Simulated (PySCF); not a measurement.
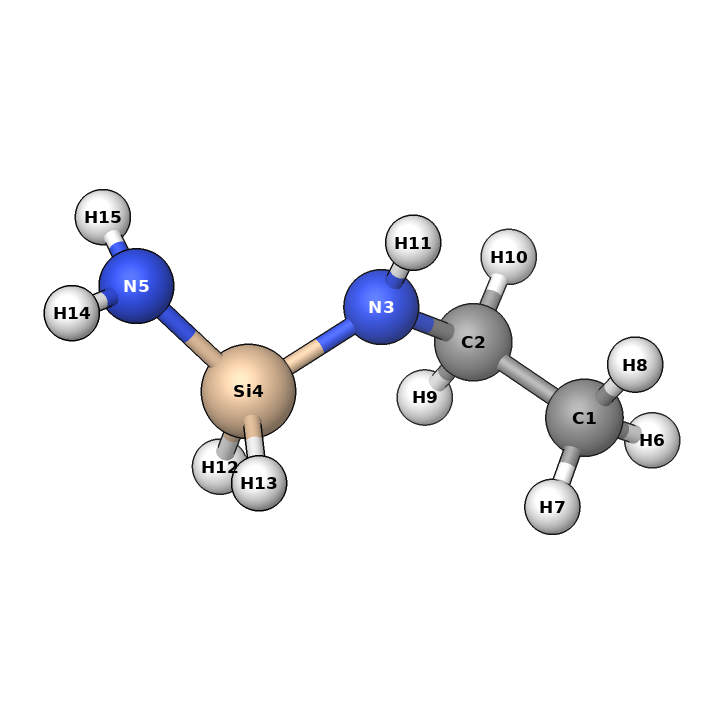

The geometry was computed by an optimisation with PBE0-D3(BJ)/def2-SVP. No frequency run is at hand to confirm it as a minimum. Method: delta-SCF UKS PBE, pcX-2 on the ionised atom, pcseg-1 elsewhere, spin-free X2C (PySCF 2.14.0).

Give the core-electron binding energies (to vacuum; p and d levels without spin–orbit splitting) of C1 1s, C2 1s, N3 1s, Si4 1s, Si4 2p, N5 1s.

```tsv
atom	level	binding energy (eV)
C1	1s	289.6
C2	1s	290.5
N3	1s	403.2
Si4	1s	1843.3
Si4	2p	106.2
N5	1s	403.6
```

The PySCF run behind this (15 atoms in its input) took 29 s (wall time) on one thread of Arm Neoverse V1, with a peak memory of 0.66 GiB. The host was shared, so the time is rough.
